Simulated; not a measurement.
# Electrostatic potential of C/Au(111)

A slab of C/Au(111) between vacuum on both sides (PBE, 6 × 6 k-points in the plane). The curve is the electrostatic potential energy of an electron, averaged over planes parallel to the surface; zero is the Fermi level.

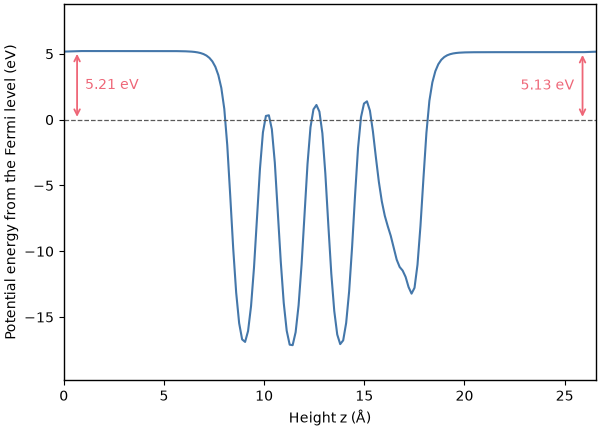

Away from the slab the potential is flat, and its height above the Fermi level is the work function: 5.13 eV on the upper face and 5.21 eV on the lower one. The difference of 0.08 eV is the step that the slab's dipole makes between its two sides. There is one C atom to 14.4 Å² of surface. C sits on the upper face alone, in fcc hollows; whether it would rather sit elsewhere isn't told here. The lower face is bare. Near the atoms the curve depends on how their cores are smoothed; only its flat parts count here. With so few layers the work function can still change by about a tenth of an eV as the slab grows.

Values given without a source come from calculations.

Run time: 9.8 min on 4 threads of Arm Neoverse V1, shared host (relaxation of atoms and DOS, PBE, Au8C, 18 atoms, k-mesh 6×6×1, cutoff 420 eV).
